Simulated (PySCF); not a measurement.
```xyz
19

Al    0.6388   -0.0101    0.4565
C     0.4887   -0.0513    2.4231
H    -0.5547    0.0412    2.7704
H     1.0640    0.7610    2.9018
H     0.8850   -0.9935    2.8422
C     2.4527   -0.0064   -0.3187
H     2.4437   -0.1030   -1.4179
H     3.0775   -0.8272    0.0756
H     2.9943    0.9276   -0.0835
N    -0.4446    1.4051   -0.3088
C    -1.5184    1.2575   -1.0594
C    -2.0754    0.0385   -1.4552
C    -1.5386   -1.2005   -1.0926
N    -0.4671   -1.3866   -0.3485
H    -0.2084    2.3789   -0.1416
H    -2.0240    2.1687   -1.4094
H    -2.9685    0.0545   -2.0782
H    -2.0604   -2.0930   -1.4660
H    -0.2472   -2.3681   -0.2051
```

Geometry: PBE0-D3(BJ)/def2-SVP.

These are results of PBE0/pcSseg-1 Al:pcSseg-2, SCF density, gas phase, non-relativistic in PySCF, not measurements.

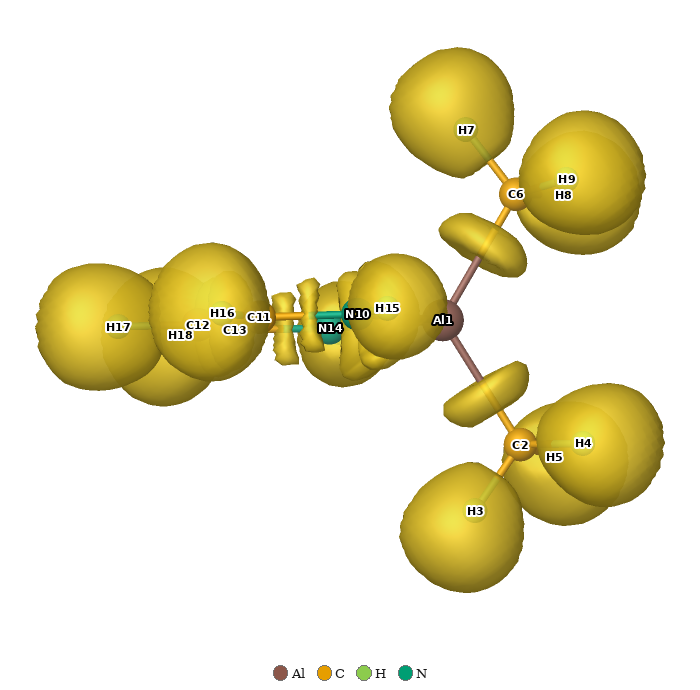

C₅H₁₁AlN₂ (SMILES [CH3][Al]1([CH3])[NH]C=CC=[NH]->1). Isosurface of the ELF at 0.85 (yellow), seen across its widest extent. Only the valence region is drawn (cores and ρ < 0.01 e/Å³ removed).

> Identify the bonds, lone pairs and shells in this picture.

The surface consists of two regions between bonded Al–C atoms (shared pairs), two regions between bonded C–C atoms (shared pairs), two regions between bonded C–N atoms (shared pairs), eleven regions around hydrogen nuclei and two lobes of the valence shell of N pointing towards Al. Along the contacts the grid gives the following. C–N (1.32 Å): the ELF peaks at about 0.90 between the atoms, as expected for a covalent bond. C–C (1.40 Å): the ELF peaks at about 0.95 between the atoms; localised, covalent bonding.

Timing: a run of the PBE0/pcSseg-1 Al:pcSseg-2 NMR shielding calculation behind this (19 atoms in its input) took 57 s of wall time on one thread of AMD EPYC 7R43, with a peak memory of 1.1 GiB. The host was shared with other jobs.
